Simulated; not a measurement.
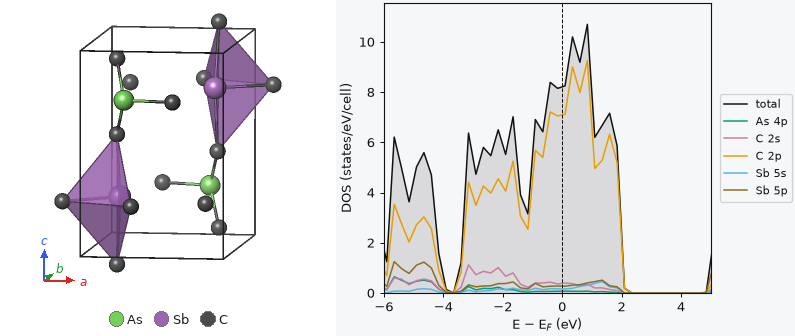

Density of states, beside the structure. Energies are counted from the Fermi level. The partial curves are projected on Löwdin-orthogonalised atomic shells.

System: SbAsC$_{4}$, space group P1 (No. 1), 12 atoms in the cell.

```
As Sb C
1.0
     4.77513    0.01770    0.05618
     0.02557    6.86509   -0.00926
    -0.26525   -0.00830    5.32939
As Sb C
2 2 8
Direct
  0.71036 0.25077 0.11018
  0.28062 0.75016 0.89080
  0.20327 0.25551 0.66993
  0.79344 0.75062 0.33028
  0.83517 0.24567 0.81456
  0.16864 0.75259 0.18011
  0.36188 0.25195 0.03605
  0.63660 0.75266 0.96584
  0.81043 0.06653 0.28112
  0.19199 0.56230 0.70977
  0.19434 0.93163 0.71543
  0.80249 0.43798 0.28902
```

Level of theory: DFT with r2SCAN, PAW plane waves, no spin polarisation, 4×3×4 k mesh, 500 eV cutoff, Fermi-Dirac smearing of 0.1 eV.

Question: Metal or insulator, and how many states lie at the Fermi level?

Answer: It is a metal. The density of states at the Fermi level is about 8.2 per eV and cell (mean within 0.25 eV), or 0.68 per atom.

Question: Where is the tallest peak in the window, and which states make it?

Answer: The tallest peak in the window is at 0.8 eV; by projected weight it is C 2p (90 %).

Question: What carries the states at the Fermi level?

Answer: By projected weight, the states within 0.3 eV of the Fermi level are C 2p (90 %).

The structure was built from a prototype or by substitution, so it need not be a known phase. The atoms aren't at rest in this cell (largest force 11.2 eV/Å), so the relaxed material can differ. The cell is at 33 GPa in this functional.

The run behind this (12 atoms in its input) took 65 s of wall time on one thread (processor not recorded). The program was a development build.
